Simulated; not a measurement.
Co5Ni3O8: single-point calculation (part 1 of 4)

Co5Ni3O8 (16 atoms in the cell), computed with DFT PBE+U, scalar-relativistic, plane waves, PAW, Ueff = 3.32 eV on Co d; Ueff = 6.2 eV on Ni d, spin-polarised.

The structure was built on a prototype by a generator; it need not be a known phase. Figures and captions count atoms from 1; the log counts them from 0 in places.

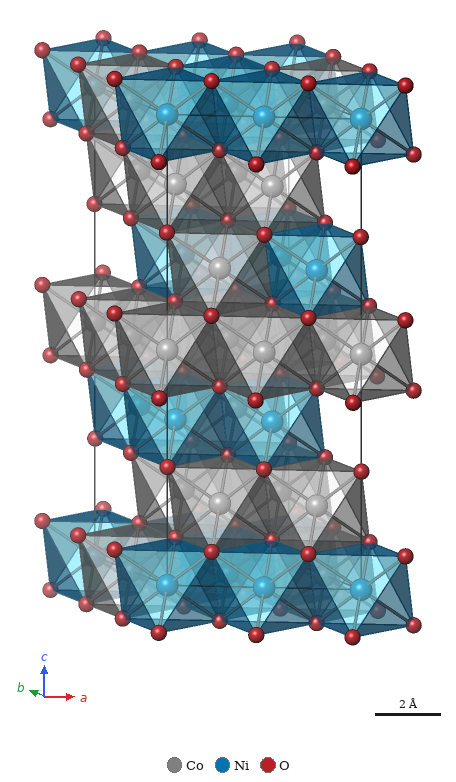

**Figure 1.** The structure as given in the input (polyhedral view of the cell 3 times as large as that of the calculation, set on its symmetry axes, seen slightly off an axis; polyhedra are completed across the faces of the cell).

Input file
```yaml
crystal:
  lattice:
    - [-0.0190626966, -4.2822459836, -4.2822459836]
    - [-4.3013086802, -4.3013086802, 0.0]
    - [-4.3013086802, 0.0, -4.3013086802]
  atoms:
    - { symbol: Co, position: [0.5, 0.5, 0.5], spin: 2.81 }
    - { symbol: Co, position: [0.5, 0.0, 0.5], spin: 2.81 }
    - { symbol: Co, position: [0.5, 0.5, 0.0], spin: 2.81 }
    - { symbol: Co, position: [0.5, 0.0, 0.0], spin: 2.87 }
    - { symbol: Co, position: [0.0, 0.5, 0.5], spin: 2.87 }
    - { symbol: Ni, position: [0.0, 0.0, 0.5], spin: -1.85 }
    - { symbol: Ni, position: [0.0, 0.5, 0.0], spin: -1.85 }
    - { symbol: Ni, position: [0.0, 0.0, 0.0], spin: -1.85 }
    - { symbol: O, position: [0.2474984235, 0.2497771277, 0.2497771277] }
    - { symbol: O, position: [0.2474984235, 0.7529473211, 0.2497771277] }
    - { symbol: O, position: [0.2474984235, 0.2497771277, 0.7529473211] }
    - { symbol: O, position: [0.2476598125, 0.7507800625, 0.7507800625] }
    - { symbol: O, position: [0.7523401875, 0.2492199375, 0.2492199375] }
    - { symbol: O, position: [0.7525015765, 0.7502228723, 0.2470526789] }
    - { symbol: O, position: [0.7525015765, 0.2470526789, 0.7502228723] }
    - { symbol: O, position: [0.7525015765, 0.7502228723, 0.7502228723] }
basis:
  ecutwfc: 420
kpoints:
  mp_grid: { grid: [6, 6, 6] }
  band_path: { path: [[0.0, 0.0, 0.0], [0.05, 0.0, 0.0]], npoints: 1 }
hamiltonian:
  xc: pbe
  hubbard:
    sites:
      - { species: Co, l: d, u_eff: 3.32 }
      - { species: Ni, l: d, u_eff: 6.2 }
scf:
  occupations: { method: gaussian, width: 0.02 }
  n_extra_bands: 11
output:
  forces: true
  stress: true
  eigenvalues: true
  populations: true
  write_density: true
  write_potential: true
  elf: true
  volumetric_format: npy
magnetization:
  spin_polarized: true
```

Run on 4 threads of Arm Neoverse V1, 24 GiB of memory available, shared host.

Run as:
```bash
dft run input.yaml --threads 4 --pin off --max-ram 10240MiB --backend cpu --events-out ev --progress --plain --runs-dir out
```

The program's output
```
Warning: the band count 105 (scf.n_extra_bands) hosts the net moment |M| = 8.6200 μB (N_el = 187) but caps the reachable moment at 2·n_bands − N_el = 23.0000 μB, below the 125 bands that the automatic rule leaves for it — a moment growing past the seed, or the majority channel's smearing tail, pins there with fewer empty majority states than that count leaves; raise or omit scf.n_extra_bands unless the cap is intended
Co: projections on atomic orbitals take those of the free atom [Ne] 3s2 3p6 3d7 4s2, of charge +0.00 (hamiltonian.pseudopotentials.projection_atoms); the dataset's partial waves leave at most 1.4e-6 of an orbital's norm unspanned inside its sphere
Ni: projections on atomic orbitals take those of the free atom [Ne] 3s2 3p6 3d8 4s2, of charge +0.00 (hamiltonian.pseudopotentials.projection_atoms); the dataset's partial waves leave at most 1.6e-6 of an orbital's norm unspanned inside its sphere
O: projections on atomic orbitals take those of the free atom [He] 2s2 2p4, of charge +0.00 (hamiltonian.pseudopotentials.projection_atoms); the dataset's partial waves leave at most 1.9e-8 of an orbital's norm unspanned inside its sphere
scf.n_extra_bands = 11 over 94 filled bands (N_el = 187.0): the run solves 105 bands
Engine: dft, aarch64-unknown-linux-gnu
Pseudopotentials: kind: paw
Pseudopotential: Co, paw, valence charge 17, recommended cutoff 420 eV (normal), Co.paw
Pseudopotential: Ni, paw, valence charge 18, recommended cutoff 420 eV (normal), Ni.paw
Pseudopotential: O, paw, valence charge 6, recommended cutoff 420 eV (normal), O.paw
Functional definition: PBE
  parameter kappa = 0.804
  parameter beta = 0.06672455060314922
  exchange = pbe_x(kappa = kappa, mu = beta*pi^2/3)
  correlation = pbe_c(beta = beta)
Crystal: 16 atoms, lattice volume = 158.101 Å³
Basis set: ecut = 420 eV, 3119 PW (Γ), exchange–correlation on 90×90×90 points (8 copies of the dense FFT grid, shifted against one another)
Bands: 105, of which v1, the nominal top of the filled ones, is band 94 counted from 1 (93 counted from 0)
Symmetry: 12 space group operations
Space group: R-3m (ITA 166), of the structure as read, at distance tolerance 5.4e-5 Å
Magnetic group: BNS 166.97 (UNI 1327), of the structure as read, at distance tolerance 5.4e-5 Å
k-points: 32 of 216
Non-local potential: Co, projectors of the file, l = 0: 3, l = 1: 2, l = 2: 3, l = 3: 1
Non-local potential: Ni, projectors of the file, l = 0: 3, l = 1: 2, l = 2: 3, l = 3: 1
Non-local potential: O, projectors of the file, l = 0: 2, l = 1: 2, l = 2: 1
PAW form: soft (Blöchl's): semilocal exchange-correlation on the pseudo side does not see the compensation charge
PAW one-centre angular grid: Co, 590 points (default); XC on 64 Gauss nodes
PAW one-centre angular grid: Ni, 590 points (default); XC on 64 Gauss nodes
PAW one-centre angular grid: O, 110 points (default); XC on 64 Gauss nodes
Initial density: superposition of atomic densities (chi_scale 0.1, normalization cell, long waves kept (reshape's long-wave potential 0.01 eV rms))
Starting moments: Σ|m| = 19.72 μB on 8 of 16 sites
Initial wavefunctions: pseudopotential atomic-orbital guess
Functional: x = pbe(κ = 0.804, μ = 0.2195149727645171), c = pbe(β = 0.06672455060314922)
```

The run behind this (16 atoms in its input) needed 23 min of wall time on 4 threads of Arm Neoverse V1. The machine was shared with other jobs. The program was a development build.
